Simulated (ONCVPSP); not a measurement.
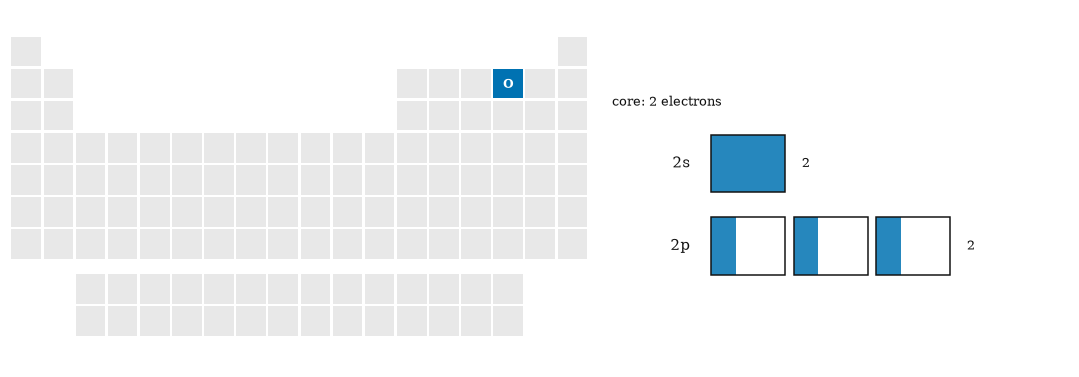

*Left, the place of oxygen in the periodic table; right, the valence shells of the reference configuration: a box for each of the 2l + 1 orbitals, shaded by the share of the shell that is filled, with the electron count at the right.*

**O: pseudopotential generation**

- system: oxygen (O, Z = 8), core [He], reference valence 2s2 2p2 (an ion of charge +2), valence charge 6.
- method: ONCV potential, PBE, scalar-relativistic, made with ONCVPSP 4.0.1

### Input file
```
# ATOM AND REFERENCE CONFIGURATION
# atsym  z   nc   nv     iexc    psfile
  O 8.00    1    2        4      upf
#
#   n    l    f
    1    0    2.00
    2    0    2.00
    2    1    2.00
#
# PSEUDOPOTENTIAL AND OPTIMIZATION
# lmax
    2
#
#   l,   rc,      ep,       ncon, nbas, qcut
    0    0.60    0.00    3    7   14.10
    1    1.20    0.00    3    6    9.40
    2    1.30    0.28    5    9    4.90
#
# LOCAL POTENTIAL
# lloc, lpopt,  rc(5),   dvloc0
    4    4    0.50    0.00
#
# VANDERBILT-KLEINMAN-BYLANDER PROJECTORs
# l, nproj, debl
    0    2    2.80
    1    3    1.80
    2    1    1.30
#
# MODEL CORE CHARGE
# icmod, fcfact, rcfact
    2    0.20    0.85
#
# LOG DERIVATIVE ANALYSIS
# epsh1, epsh2, depsh
   -4.00    5.00    0.02
#
# OUTPUT GRID
# rlmax, drl
    6.00    0.01
#
# TEST CONFIGURATIONS
# ncnf
    4
# nvcnf
#   n    l    f
    2
    2    0    2.00
    2    1    4.00
#
    2
    2    0    2.00
    2    1    3.00
#
    2
    2    0    2.00
    2    1    1.00
#
    2
    2    0    2.00
    2    1    0.00
#
```

Command:
```bash
oncvpsp.x < O.dat > O.out
```

### Log (extracts)
```
ONCVPSP  (Optimized Norm-Conservinng Vanderbilt PSeudopotential)
scalar-relativistic version 4.0.1

#   n    l    f        energy (Ha)
    1    0    2.00    -2.0496786E+01
    2    0    2.00    -2.1441858E+00
    2    1    2.00    -1.5891109E+00

Reference configufation results
  iterations    22
  all-electron total energy (Ha)   -7.31637494D+01

Begin loop to  construct optimized pseudo wave functions
and semi-local pseudopoentials for all angular momenta

   Wellstate for l =  0  n =  4
     eigenvalue =   0.6558
     asymptotic potential =   1.1558
     half-point radius =  3.2249

Calculating optimized projector #   1

 for l=   0

    Fraction of norm inside rc  0.139120
    Optimizing pswf for qcut=  14.10 a_B^-1,  ecut=  99.39 Ha
    Residual kinetic energy error=  2.02D-04 Ha

    Energy error per electron        Cutoff
         Ha          eV             Ha
         0.01000     0.27211       29.01
         0.00100     0.02721       71.40
         0.00010     0.00272      233.18
         0.00001     0.00027      572.72

Calculating optimized projector #   2

 for l=   0

    Fraction of norm inside rc  0.016864
    Optimizing pswf for qcut=  14.10 a_B^-1,  ecut=  99.39 Ha
    Residual kinetic energy error=  1.18D-04 Ha

    Energy error per electron        Cutoff
         Ha          eV             Ha
         0.01000     0.27211       26.22
         0.00100     0.02721       51.99
         0.00010     0.00272      105.82
         0.00001     0.00027      541.87

   Wellstate for l =  1  n =  4
     eigenvalue =   0.2109
     asymptotic potential =   0.7109
     half-point radius =  5.1213

   Wellstate for l =  1  n =  4
     eigenvalue =   2.0109
     asymptotic potential =   2.5109
     half-point radius =  2.3771

Calculating optimized projector #   1

 for l=   1

    Fraction of norm inside rc  0.714144
    Optimizing pswf for qcut=   9.40 a_B^-1,  ecut=  44.21 Ha
    Residual kinetic energy error=  3.84D-05 Ha

    Energy error per electron        Cutoff
         Ha          eV             Ha
         0.01000     0.27211       28.43
         0.00100     0.02721       35.57
         0.00010     0.00272       41.79
         0.00001     0.00027       82.85

Calculating optimized projector #   2

 for l=   1

    Fraction of norm inside rc  0.042823
    Optimizing pswf for qcut=   9.40 a_B^-1,  ecut=  44.21 Ha
    Residual kinetic energy error=  2.23D-05 Ha

    Energy error per electron        Cutoff
         Ha          eV             Ha
         0.01000     0.27211       22.80
         0.00100     0.02721       32.43
         0.00010     0.00272       39.95
         0.00001     0.00027       49.32

Calculating optimized projector #   3

 for l=   1

    Fraction of norm inside rc  0.055637
    Optimizing pswf for qcut=   9.40 a_B^-1,  ecut=  44.21 Ha
    Residual kinetic energy error=  1.30D-04 Ha

    Energy error per electron        Cutoff
         Ha          eV             Ha
         0.01000     0.27211       28.45
         0.00100     0.02721       37.52
         0.00010     0.00272       45.02
         0.00001     0.00027       69.67

   Wellstate for l =  2  n =  4
     eigenvalue =   0.2800
     asymptotic potential =   0.7800
     half-point radius =  5.1574

Calculating optimized projector #   1

 for l=   2

    Fraction of norm inside rc  0.050247
    Optimizing pswf for qcut=   4.91 a_B^-1,  ecut=  12.06 Ha
    Residual kinetic energy error=  3.17D-03 Ha

    Energy error per electron        Cutoff
         Ha          eV             Ha
         0.01000     0.27211        8.26
         0.00100     0.02721       16.48
         0.00010     0.00272       90.36
         0.00001     0.00027      162.63

Construct Vanderbilt / Kleinmman-Bylander projectors

B matrix Hermiticity error, ll=   0
   1   2   -1.0014E-04

  Orthonormal projector coefficients -5.0824E+01  1.0111E+01

B matrix Hermiticity error, ll=   1
   1   2   -6.8905E-05
   1   3   -1.5499E-04
   2   3   -3.0950E-05

  Orthonormal projector coefficients  6.4019E+00 -2.7427E+00 -2.2093E+00

Model core correction analysis
  based on d2Exc/dn_idn_j

d2excae - all-electron derivatives

   -7.403904D-02   -6.707617D-02
   -6.708156D-02   -6.874680D-02

d2excps - pseudofunction derivatives with no core correction

   -7.215949D-02   -7.139470D-02
   -7.139509D-02   -7.415330D-02

rms 2nd derivative error    4.183872E-03

amplitude prefactor, scale prefactor
    5.2316    1.3331

d2excps - pseudofunction derivatives with core correction

   -7.243876D-02   -7.134890D-02
   -7.135029D-02   -7.361981D-02

rms 2nd derivative error    3.961864E-03

Pseudoatom total energy  -13.947302

Diagnostic tests using Vanderbilt-Kleinman-Bylander pseudopotentials
  1 or more projectors used as specified by nproj input data

   l    rcore       rmatch      e in        delta e   norm test  slope test

   0   0.6031116   0.6214234  -2.1441858  -0.0001108   1.0000443   1.0002099
   0   0.6031116   0.6214234   0.6558142  -0.0013144   1.0004085   1.0004085

   1   1.2071562   1.2438081  -1.5891109  -0.0000436   1.0000478   1.0000310
   1   1.2071562   1.2438081   0.2108891   0.0000045   1.0001483   1.0001483
   1   1.2071562   1.2438081   2.0108891   0.0000136   1.0002070   1.0002070

   2   1.3047798   1.3443958   0.2800000   0.0000296   1.0000037   1.0000037

 Testing for bound ghosts
   n   l    E NL Schr. Eq   E Basis Diag.   E Cutoff

       0                      -15.244908    509.81  WARNING - GHOST(-)
   1   0       -2.144297       -1.846984    509.81

   2   1       -1.589155       -1.587132    152.36

   3   2       -0.290333       -0.056420    200.93

 Testing for highly-localized positive-energy ghosts
       l    <radius>/rc     E Basis Diag.   E Cutoff

       2        0.749081        6.933277    200.93  WARNING - GHOST(+)

Test configuration 0

   n   l     f        eae           eps        diff
   1   0  2.0000  -20.49678569
   2   0  2.0000   -2.14418580   -2.14429659   -1.11D-04
   2   1  2.0000   -1.58911092   -1.58915452   -4.36D-05

    Total energies and differences
      AE_ref= -7.31637494D+01  AE_tst= -7.31637494D+01  dif=  0.00D+00
      PS_ref= -1.39473018D+01  PS_tst= -1.39473018D+01  dif=  2.66D-14
      PSP excitation error= -2.66D-14

Test configuration 1

   n   l     f        eae           eps        diff
   1   0  2.0000  -18.91476935
   2   0  2.0000   -0.88057190   -0.87857950    1.99D-03
   2   1  4.0000   -0.33186936   -0.33369334   -1.82D-03

    Total energies and differences
      AE_ref= -7.31637494D+01  AE_tst= -7.50018258D+01  dif= -1.84D+00
      PS_ref= -1.39473018D+01  PS_tst= -1.57900046D+01  dif= -1.84D+00
      PSP excitation error=  4.63D-03

Test configuration 2

   n   l     f        eae           eps        diff
   1   0  2.0000  -19.60819054
   2   0  2.0000   -1.45761465   -1.45756529    4.94D-05
   2   1  3.0000   -0.89851879   -0.90145256   -2.93D-03

    Total energies and differences
      AE_ref= -7.31637494D+01  AE_tst= -7.43980121D+01  dif= -1.23D+00
      PS_ref= -1.39473018D+01  PS_tst= -1.51836017D+01  dif= -1.24D+00
      PSP excitation error=  2.04D-03

Test configuration 3

   n   l     f        eae           eps        diff
   1   0  2.0000  -21.56493167
   2   0  2.0000   -2.92121457   -2.91663338    4.58D-03
   2   1  1.0000   -2.38713604   -2.37535960    1.18D-02

    Total energies and differences
      AE_ref= -7.31637494D+01  AE_tst= -7.11841145D+01  dif=  1.98D+00
      PS_ref= -1.39473018D+01  PS_tst= -1.19724569D+01  dif=  1.97D+00
      PSP excitation error=  4.79D-03

Test configuration 4

   n   l     f        eae           eps        diff
   1   0  2.0000  -22.80204874
   2   0  2.0000   -3.77503404   -3.75514989    1.99D-02

    Total energies and differences
      AE_ref= -7.31637494D+01  AE_tst= -6.83579341D+01  dif=  4.81D+00
      PS_ref= -1.39473018D+01  PS_tst= -9.17063107D+00  dif=  4.78D+00
      PSP excitation error=  2.91D-02
```

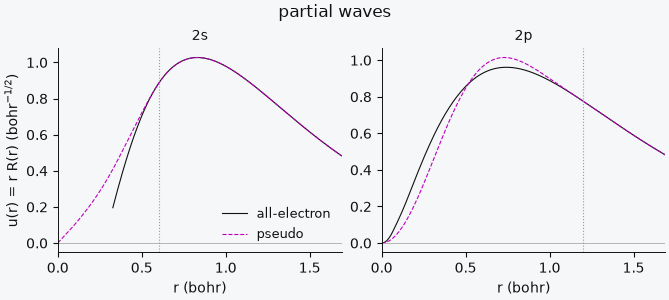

*Partial waves u(r) = r R(r), all-electron (solid) and pseudo (dashed). Dotted lines mark the matching radii. The innermost oscillations of some all-electron curves aren't drawn.*

Pseudo-waves: 2s has no node; 2p has no node.

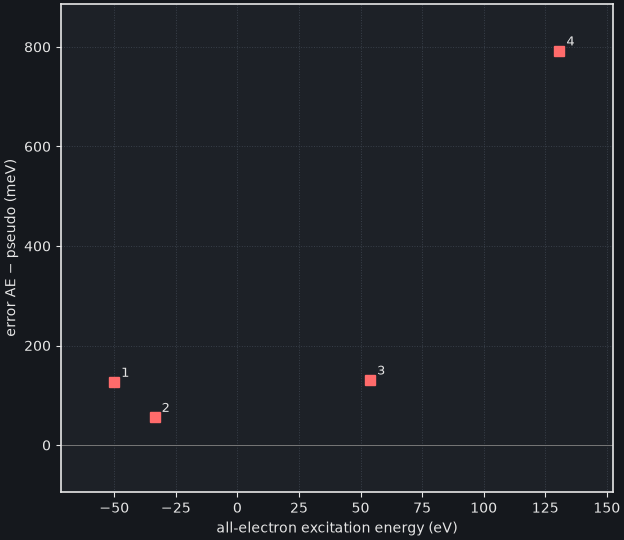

*Errors, all-electron minus pseudo, of the energies of valence configurations relative to the unpolarised reference 2s2 2p2. Points: 1 = 2s2 2p4; 2 = 2s2 2p3; 3 = 2s2 2p1; 4 = 2s2 2p0.*

- Worst configuration: 2s2 2p0 (charge +4): the error is +792 meV on an all-electron energy of +130.77 eV relative to the reference, or 0.61 %.
- Errors in meV: 2s2 2p4: +126; 2s2 2p3: +56; 2s2 2p1: +130; 2s2 2p0: +792.
- Configurations within 10 meV and within 50 meV: 0 and 0 of 4. The potential isn't sound: its ghost test gives GHOST(-) flagged for s at -414.8 eV; GHOST(+) flagged for d at 188.7 eV.

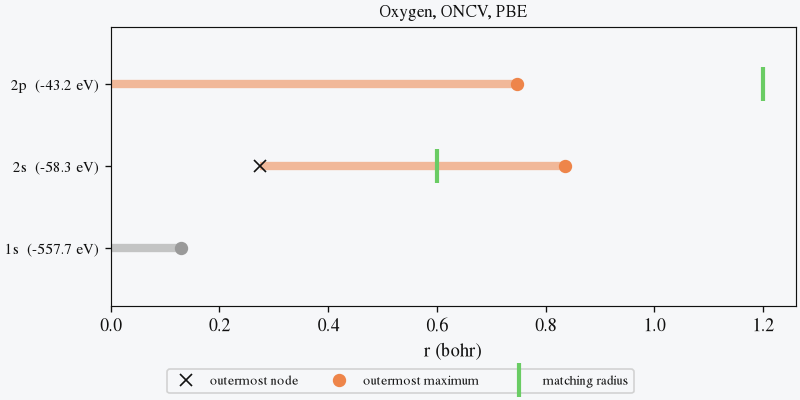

*Outer shells of the all-electron reference atom: each bar runs from the outermost node (or the nucleus) to the outermost maximum of u(r); the tick is the radius chosen for the pseudo-wave. Shells without a tick have no pseudo-wave of their own. Levels, nodes and maxima are from ld1.x, scalar-relativistic.*

- Radii against the shells: 2s: 0.60 bohr, between node and maximum; 2p: 1.20 bohr, outside the maximum.

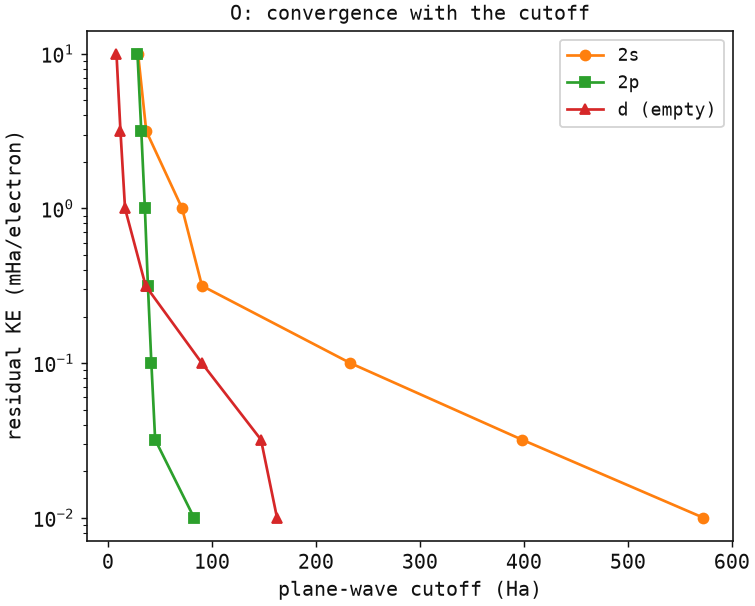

*Residual kinetic energy of the pseudo-waves (the first of each channel, and further valence shells) beyond the plane-wave cutoff, as the generator prints it.*

- Hardest wave at 1 mHa per electron: 2s, with rc = 0.60 bohr and qcut = 14.1 1/bohr. The optimisation minimises, but can't always remove, the kinetic energy above qcut²/2 = 99.4 Ha, and a larger rc would as a rule soften the wave at some cost in transferability.
- Cutoffs for 1 mHa per electron: 2s: 71 Ha; 2p: 36 Ha; d (empty): 16 Ha.
- Cutoffs for the occupied states: 71 Ha for 1 mHa and 233 Ha for 0.1 mHa per electron. The first is set by 2s.

### Summary

- outcome: generated, with a ghost state
- cutoffs needed: 71 Ha and 233 Ha (the cutoffs at which the residual kinetic energy of the hardest occupied pseudo-wave falls to 1 and 0.1 mHa per electron)
- ghost test: GHOST(-) flagged for s at -414.8 eV; GHOST(+) flagged for d at 188.7 eV
- largest excitation error: +792 meV (all-electron minus pseudo) for 2s2 2p0, out of 4 test configurations
- rms error of d²Exc/dni dnj: 4.18 mHa without and 3.96 mHa with the model core
- range over which the phases arctan(r R′/R) at the test radius agree within 0.05 rad (a looser test near the poles than one of phase shifts): s: over the whole range computed; p: over the whole range computed; d: over the whole range computed; f: not judged, local potential alone
- hardware: 1 CPU thread, shared host
- wall time: 2.9 s

### Remarks

The potential has a bound ghost state, so it can't be used as it stands. An excitation error of 792 meV in its own tests makes this a poorly transferable potential.
